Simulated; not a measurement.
# Cu/BN/Ni, plane by plane

A film of BN between Cu and Ni, with empty space beyond the electrodes. The picture shows the structure after relaxing the atoms with PBE.

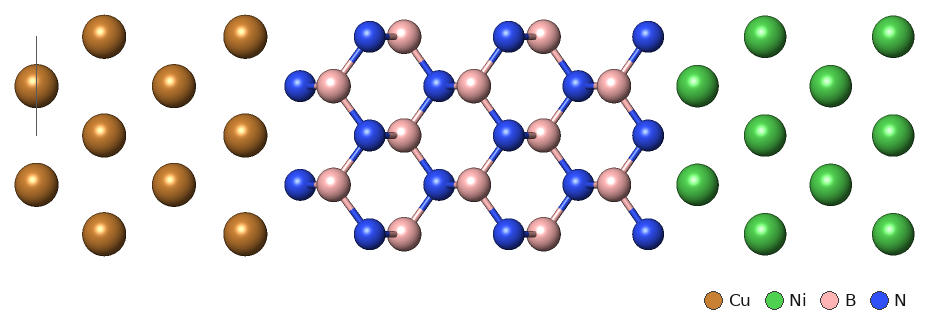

BN has the zinc-blende structure here. Left to right the picture shows four planes of Cu, 11 planes that each hold B or N, and four planes of Ni. From its first to its last plane the BN film measures 9.05 Å. Next to it the electrodes' nearest planes stand 1.43 Å away on the left and 1.28 Å on the right. To share one net in the plane, the materials are stretched (+) or compressed (−) along the interface: Ni by +3.1 %.

```
plane  atoms  distance to the next (Å)
    1   1 Cu                      1.76
    2   1 Cu                      1.81
    3   1 Cu                      1.86
    4   1 Cu                      1.43
    5    1 N                      0.87
    6    1 B                      0.94
    7    1 N                      0.90
    8    1 B                      0.91
    9    1 N                      0.90
   10    1 B                      0.91
   11    1 N                      0.90
   12    1 B                      0.90
   13    1 N                      0.93
   14    1 B                      0.89
   15    1 N                      1.28
   16   1 Ni                      1.76
   17   1 Ni                      1.71
   18   1 Ni                      1.62
   19   1 Ni
```

Measured cost: 8.3 min on 4 threads of Arm Neoverse V1, shared host (relaxation of atoms, PBE, spin-polarised, Cu4Ni4B5N6, 19 atoms, k-mesh 10×10×1, cutoff 420 eV).
